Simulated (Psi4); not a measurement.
**U-wB97X-V/def2-TZVP run of CH4N (SMILES [CH2]N)**

What is the vertical doublet–quartet gap of CH4N at U-wB97X-V/def2-TZVP? 

Program for the calculation: Psi4 1.11.

## 1. The molecule

CH4N: 6 atoms, total charge 0, spin state doublet. As SMILES, `[CH2]N`. The shape is that of a PBE0-D4/def2-TZVP optimisation. This is one conformer, not always the lowest.

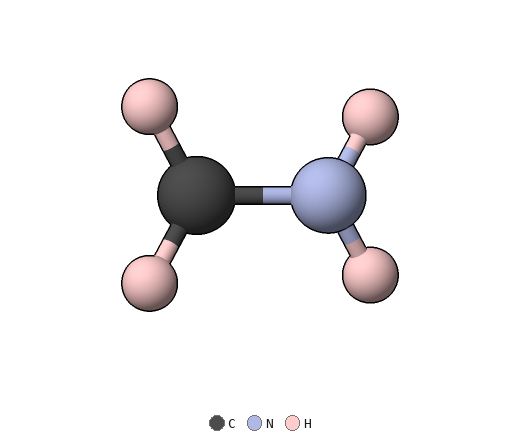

The structure, seen from a chosen angle (carbon dark grey, nitrogen light blue, hydrogen pink).

## 2. The energy at U-wB97X-V/def2-TZVP

Input file input.in:

```
memory 1600 mb

molecule {
  0 2
  C     -0.319900    -0.571400    -0.195400
  N      0.368400     0.544400     0.254100
  H     -1.285500    -0.763000     0.252600
  H      0.275200    -1.412900    -0.523600
  H      1.200400     0.778600    -0.264400
  H     -0.196500     1.360300     0.430400
  symmetry c1
}

set {
  basis def2-TZVP
  reference uks
  puream true
  e_convergence 1e-09
  d_convergence 1e-08
  scf_type pk
  dft_radial_points 99
  dft_spherical_points 590
  maxiter 100
}

result, w = energy("wb97x-v", return_wfn=True)
```

Command:

```console
$ psi4 input.in input.out -n 1
```

input.out:

```text
[...]
  Running in c1 symmetry.
[...]
  Nuclear repulsion =   37.294117751154822
[...]
  Multiplicity = 2
[...]
  Nalpha       = 9
  Nbeta        = 8
[...]
    Number of basis functions: 86
[...]
   @UKS iter   1:   -95.07228788696293   -4.59812e-01   6.25371e-03 ADIIS/DIIS
[...]
   @UKS iter  12:   -95.20521198412472   -1.33866e-11   9.04952e-09 DIIS
[...]
   @S^2 Observed:                7.536661568E-01
[...]
    Orbital Energies [Eh]
    ---------------------
    Alpha Occupied:
       1A    -14.415081     2A    -10.272096     3A     -1.035444
       4A     -0.769731     5A     -0.636313     6A     -0.559398
       7A     -0.487637     8A     -0.459288     9A     -0.246284
    Alpha Virtual:
      10A      0.113229    11A      0.162215    12A      0.171390
      13A      0.227758    14A      0.261993    15A      0.320059
      16A      0.325423    17A      0.367985    18A      0.401228
      19A      0.449798    20A      0.479084    21A      0.502548
      22A      0.562626    23A      0.566280    24A      0.604228
      25A      0.638979    26A      0.657299    27A      0.852698
[...]
  @UKS Final Energy:   -95.20521198412472
   => Energetics <=
    Nuclear Repulsion Energy =             37.2941177511548219
    One-Electron Energy =                -201.3823470637177309
    Two-Electron Energy =                  78.2540423548844046
    DFT Exchange-Correlation Energy =      -9.4400572606301196
    Empirical Dispersion Energy =           0.0000000000000000
    VV10 Nonlocal Energy =                  0.0690322341838997
    Total Energy =                        -95.2052119841247162
[...]
 Multipole Moments:
 ------------------------------------------------------------------------------------
     Multipole            Electronic (a.u.)      Nuclear  (a.u.)        Total (a.u.)
 ------------------------------------------------------------------------------------
 L = 1.  Multiply by 2.5417464519 to convert [e a0] to [Debye]
 Dipole X            :          0.3204384           -0.1709349            0.1495035
 Dipole Y            :          0.5698707           -0.1272378            0.4426330
 Dipole Z            :          0.1673699           -0.2373472           -0.0699773
 Magnitude           :                                                    0.4724109
[...]
```

Wall time 2.7 min (1 thread of Intel Xeon Platinum 8259CL at 2.50GHz (Skylake/Cascade Lake), shared host); peak memory 0.8 GiB.

## 3. The quartet, same level

Input file ch4n.py:

```python
import psi4

psi4.set_memory(1600000000)
psi4.set_num_threads(1)
psi4.set_output_file('output.dat', False)

m = psi4.geometry("""
0 4
C
N 1 1.385935
H 1 1.081572 2 116.85026
H 1 1.081657 3 118.6231 2 148.51794
H 2 1.007927 1 115.47865 3 -171.65663
H 2 1.007912 5 111.37855 1 -134.28118
units angstrom
symmetry c1
""")

options = {'basis': 'def2-TZVP', 'reference': 'uks', 'puream': True, 'e_convergence': 1e-09, 'd_convergence': 1e-08, 'scf_type': 'pk', 'dft_radial_points': 99, 'dft_spherical_points': 590, 'maxiter': 100}
psi4.set_options(options)

energy_value = psi4.energy('WB97X-V', molecule=m)
print('E =', round(energy_value, 9))
for k, v in sorted(psi4.core.scalar_variables().items()):
    print(f'{k:45s} {v:18.10f}')
```

Command:

```console
$ python ch4n.py
```

output.dat:

```text
[...]
  Running in c1 symmetry.
[...]
  Nuclear repulsion =   37.294119790171010
[...]
  Multiplicity = 4
[...]
  Nalpha       = 10
  Nbeta        = 7
[...]
    Number of basis functions: 86
[...]
   @UKS iter   1:   -94.70429398552831   -9.18174e-02   5.66808e-03 DIIS/ADIIS
[...]
   @UKS iter  19:   -94.81279634979596   -3.49161e-11   6.61925e-09 DIIS
[...]
   @S^2 Observed:                3.756367110E+00
[...]
    Orbital Energies [Eh]
    ---------------------
    Alpha Occupied:
       1A    -14.473643     2A    -10.390837     3A     -1.113397
       4A     -0.888891     5A     -0.731729     6A     -0.656030
       7A     -0.614973     8A     -0.531561     9A     -0.333089
      10A     -0.106387
    Alpha Virtual:
      11A      0.102888    12A      0.106192    13A      0.173183
      14A      0.197724    15A      0.261797    16A      0.276633
      17A      0.307579    18A      0.354041    19A      0.400573
      20A      0.435739    21A      0.446418    22A      0.469299
      23A      0.497464    24A      0.564117    25A      0.576636
[...]
  @UKS Final Energy:   -94.81279634979596
   => Energetics <=
    Nuclear Repulsion Energy =             37.2941197901710098
    One-Electron Energy =                -199.7777124299889806
    Two-Electron Energy =                  76.9198383220195581
    DFT Exchange-Correlation Energy =      -9.3171082711605973
    Empirical Dispersion Energy =           0.0000000000000000
    VV10 Nonlocal Energy =                  0.0680662391630471
    Total Energy =                        -94.8127963497959598
[...]
 Multipole Moments:
 ------------------------------------------------------------------------------------
     Multipole            Electronic (a.u.)      Nuclear  (a.u.)        Total (a.u.)
 ------------------------------------------------------------------------------------
 L = 1.  Multiply by 2.5417464519 to convert [e a0] to [Debye]
 Dipole X            :         -0.6236402            0.1720737           -0.4515665
 Dipole Y            :          0.1728103           -0.0476843            0.1251260
 Dipole Z            :         -1.0739735           -0.2643080           -1.3382815
 Magnitude           :                                                    1.4179444
[...]
```

On the terminal:

```text
E = -94.81279635
CURRENT ENERGY                                    -94.8127963498
CURRENT REFERENCE ENERGY                          -94.8127963498
DD SOLVATION ENERGY                                 0.0000000000
DFT FUNCTIONAL TOTAL ENERGY                       -94.8127963498
DFT TOTAL ENERGY                                  -94.8127963498
DFT VV10 ENERGY                                     0.0680662392
DFT XC ENERGY                                      -9.3171082712
GRID ELECTRONS ALPHA                               10.0000001077
GRID ELECTRONS BETA                                 6.9999999888
GRID ELECTRONS TOTAL                               17.0000000966
NUCLEAR REPULSION ENERGY                           37.2941197902
ONE-ELECTRON ENERGY                              -199.7777124300
PCM POLARIZATION ENERGY                             0.0000000000
PE ENERGY                                           0.0000000000
SCF ITERATION ENERGY                              -94.8127963498
SCF ITERATIONS                                     19.0000000000
SCF TOTAL ENERGY                                  -94.8127963498
TWO-ELECTRON ENERGY                                76.9198383220
XC GRID RADIAL POINTS                              99.0000000000
XC GRID SPHERICAL POINTS                          590.0000000000
XC GRID TOTAL POINTS                           335901.0000000000
```

It took 3.9 min on 1 thread of Intel Xeon Platinum 8259CL at 2.50GHz (Skylake/Cascade Lake), shared host; peak memory 0.79 GiB.

## 4. Outcome

At U-wB97X-V/def2-TZVP:

| quantity | value |
| --- | --- |
| doublet: total energy | -95.20521 Eh |
| doublet: dipole moment | 1.20 D |
| doublet: HOMO energy (highest over α and β) | -6.70 eV |
| doublet: LUMO energy (lowest over α and β) | 2.01 eV |
| doublet: ⟨S²⟩ | 0.754 |
| quartet: total energy | -94.81280 Eh |
| quartet: dipole moment | 3.60 D |
| quartet: HOMO energy (highest over α and β) | -2.89 eV |
| quartet: ⟨S²⟩ | 3.756 |
| vertical energy of the quartet above the doublet | 10.678 eV |

In words: At this shape the quartet lies 10.68 eV (246 kcal/mol) above the doublet.
